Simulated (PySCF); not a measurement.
## Electronic structure of C2H6F2O2Si (SMILES CO[Si](F)(F)OC) in real space

```yaml
atoms:
  - { symbol: C, position_ang: [-2.3154, 0.1681, 0.2979] }
  - { symbol: O, position_ang: [-0.9101, 0.2365, 0.2027] }
  - { symbol: Si, position_ang: [0.0365, 0.2552, -1.0863] }
  - { symbol: F, position_ang: [-0.2782, -1.0091, -2.0183] }
  - { symbol: F, position_ang: [-0.2166, 1.4876, -2.0574] }
  - { symbol: O, position_ang: [1.5706, 0.3779, -0.6926] }
  - { symbol: C, position_ang: [2.3714, -0.3557, 0.1991] }
  - { symbol: H, position_ang: [-2.5644, 0.0839, 1.3554] }
  - { symbol: H, position_ang: [-2.7660, 1.0712, -0.1158] }
  - { symbol: H, position_ang: [-2.6959, -0.6999, -0.2417] }
  - { symbol: H, position_ang: [3.3529, 0.1180, 0.2153] }
  - { symbol: H, position_ang: [1.9414, -0.3446, 1.2011] }
  - { symbol: H, position_ang: [2.4694, -1.3887, -0.1385] }
```

Geometry: GFN2-xTB.

The calculation used PBE0/pcSseg-1, SCF density, gas phase, non-relativistic in PySCF.

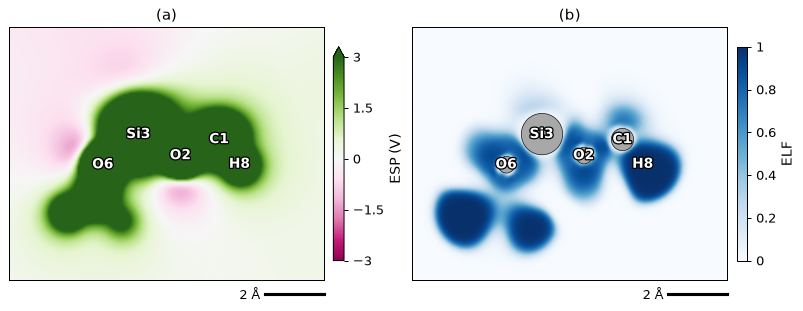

Figure 1. (a) electrostatic potential; (b) ELF on the plane of atoms O2, C1 and H8. Grey discs cover the atomic cores in the ELF map.

Question: What does the map show?

Answer:
- Atoms in the plane: C, O, Si and H.
- C–O (1.41 Å): the ELF peaks at about 0.90 between the atoms, as expected for a polar covalent bond.
- Si–O (1.59 Å): the ELF peaks at about 0.85 between the atoms (a polar covalent bond).
- C–H (1.09 Å): the ELF climbs to about 1 towards the hydrogen, as it does in any bond to H; a covalent bond by its length.
- The ELF also peaks beside O2 and O6, away from the bonds: lone-pair regions.
- In this plane, outside the dense part of the molecule, the potential is most negative (−1.3 V) near O6.

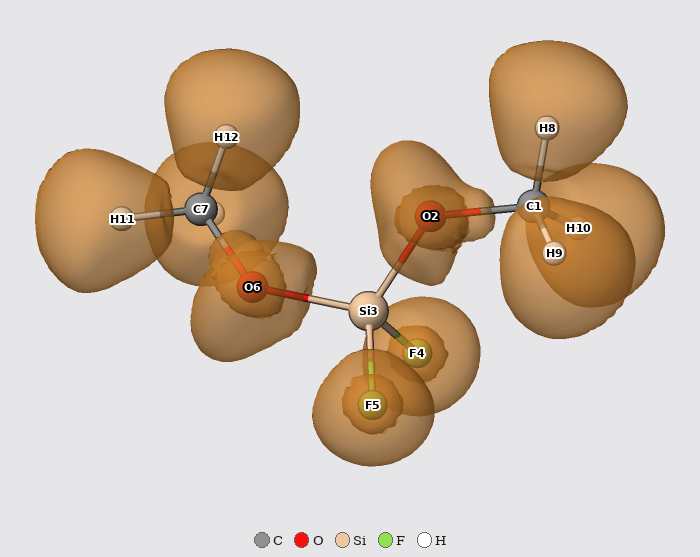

Figure 2. Isosurface of the electron localisation function at 0.75 (orange), seen at a tilt. Only the valence region is drawn (cores and ρ < 0.01 e/Å³ removed).

Question: Describe the localisation domains.

Answer: The ELF exceeds this value in six regions around hydrogen nuclei, two regions on O in which the atom's valence shell and bonds are merged and two regions wrapped around F (its lone pairs, merged into a ring or cap).

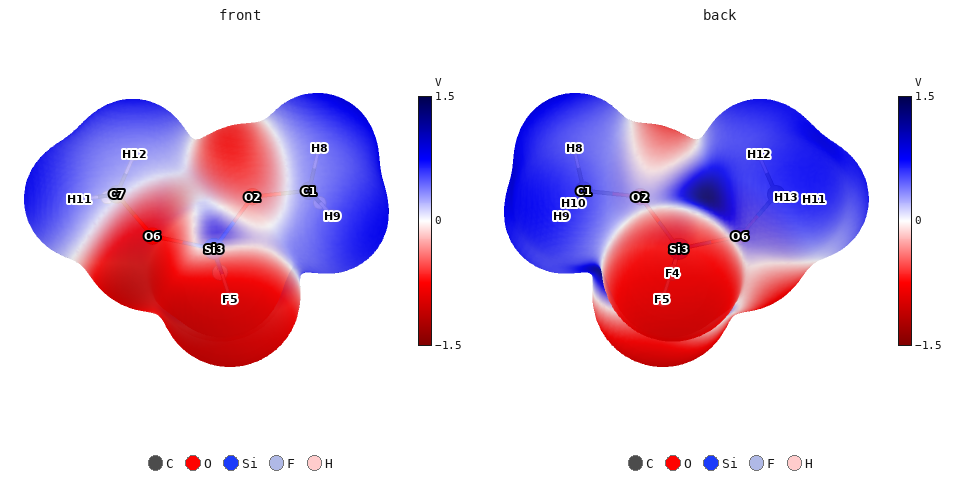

Figure 3. The molecular electrostatic potential painted on the density surface at 0.001 e/bohr³, seen from the front and from behind; the colour scale runs from red (negative) to blue (positive).

Question: Where is the surface potential most negative and most positive?

Answer: The most negative region (about −1.1 V) lies over F5 and O6, the most positive (about +1.2 V) over Si3.

Question: What dipole moment does the calculation give?

Answer: Its dipole moment is 2.88 D.

The PBE0/pcSseg-1 NMR shielding run behind this (13 atoms in its input) took 42 s (wall time) on one thread of Arm Neoverse N1, with a peak memory of 0.72 GiB. The host was shared with other jobs, which can slow a run.
